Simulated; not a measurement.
## Electronic structure of FHN2Si2 (SMILES N=[Si](F)N=[Si]) in real space

Input

```
crystal:
  periodic: [false, false, false]
  atoms:
    - {symbol: F, position_ang: [0.019219, -0.212040, -0.490332]}
    - {symbol: "N", position_ang: [-1.867481, 1.460269, 0.532869]}
    - {symbol: N, position_ang: [-1.799277, -1.546717, 0.893037]}
    - {symbol: Si, position_ang: [-1.320698, -0.022215, 0.370859]}
    - {symbol: Si, position_ang: [-2.273495, -2.964423, 1.397938]}
    - {symbol: H, position_ang: [-2.708215, 1.648103, 1.064185]}
basis:
  gaussian: {orbitals: def2-TZVPD}
total_charge: 0
hamiltonian: {xc: {name: PBE0}}
output: {forces: true, orbitals: {seedname: orbitals}}
```

Launched as:

```sh
dft run input.yaml --threads 2 --pin off --max-ram 4350MiB --events-out events.jsonl --progress --plain --runs-dir runs
```

Geometry: B3LYP-D3(BJ)/6-311G**.

These are results of isolated molecule in a Gaussian basis; Kohn-Sham density functional theory, functional PBE0, not measurements.

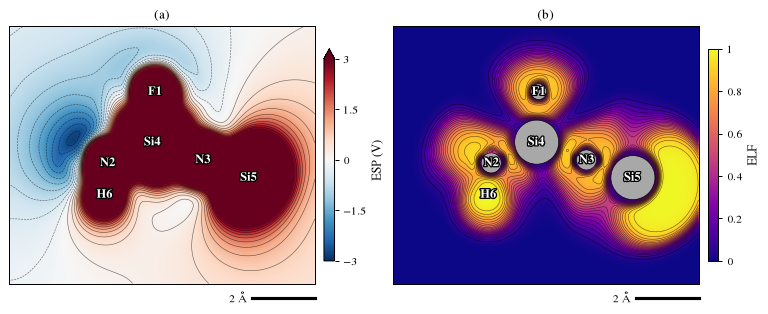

Figure 1. (a) molecular electrostatic potential; (b) electron localisation function on the molecular plane. Grey discs cover the atomic cores in the ELF map.

Interpret the plot.

- Atoms in the plane: F, N, Si and H.
- Si–N (1.58 Å): the ELF peaks at about 0.85 between the atoms: a polar covalent bond.
- Si–F (1.60 Å): the ELF peaks at about 0.85 in the valence shell of F, 0.6 Å from its nucleus, and is about 0.50 at the midpoint.
- N–H (1.01 Å): the ELF climbs to about 1 towards the hydrogen, as it does in any bond to H (an ordinary covalent bond to hydrogen).
- Si–N (1.68 Å): the ELF peaks at about 0.90 between the atoms (a polar covalent bond).
- The ELF also peaks beside Si5, N2 and F1, away from the bonds: lone-pair regions.
- In this plane, outside the dense part of the molecule, the potential is most negative (−2.8 V) near N2.

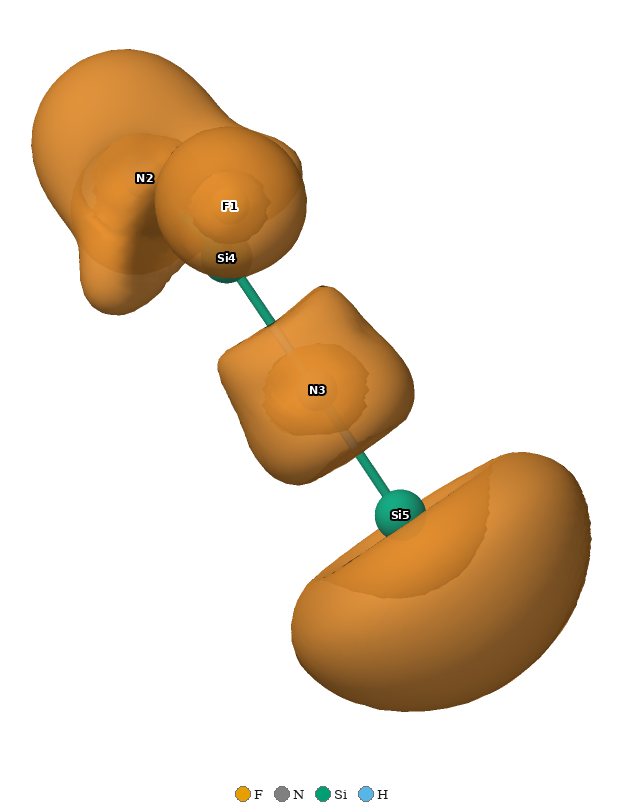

Figure 2. Isosurface of the ELF at 0.75 (orange), seen at an oblique angle. Only the valence region is drawn (cores and ρ < 0.01 e/Å³ removed).

Where are the electrons localised?

The ELF exceeds this value in one region on N in which the atom's valence shell and bonds are merged, one lobe on Si, pointing away from the bonds (lone pairs), one region wrapped around F (its lone pairs, merged into a ring or cap) and one joined region spread over several atoms (H, N, Si), in which their bonds and any lone pairs are merged.

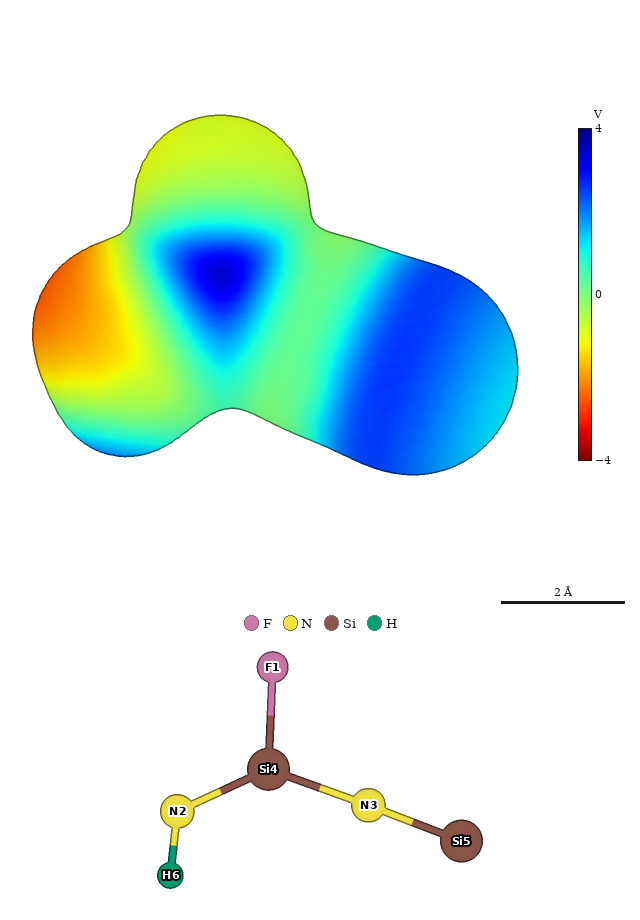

Figure 3. The molecular electrostatic potential painted on the density surface at 0.004 e/bohr³, seen across its widest extent; red is negative and blue positive. The bare structure is drawn below in the same view.

Which sites attract a positive test charge, and which a negative one?

A positive charge is drawn to the negative regions and a negative charge to the positive ones. The most negative region (about −2.5 V, or −58 kcal/mol for a unit charge) lies over N2, the most positive (about +3.3 V, or +76 kcal/mol for a unit charge) over Si4. N2 is a likely acceptor of a hydrogen bond.

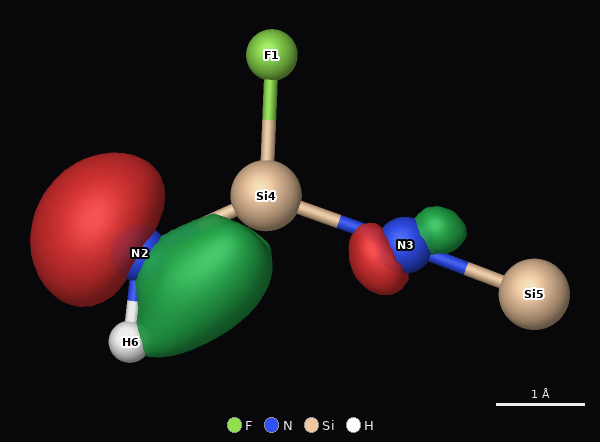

Figure 4. The HOMO−1 at ±0.2 Å⁻³ᐟ² (green and red are the two phases), seen across its widest extent.

Where does this orbital lie, and at what energy?

It lies mainly on N2 (about 70 %), Si4 (about 15 %) and N3 (about 5 %); it is symmetric in the molecular plane (an in-plane orbital: σ, lone-pair or in-plane π type); largely a lone pair of N2. Its energy is −7.46 eV.

Time and hardware: the run behind this (6 atoms in its input) took 6.6 s of wall time on 2 threads of Arm Neoverse V2. The host was shared, and the program was a development build.
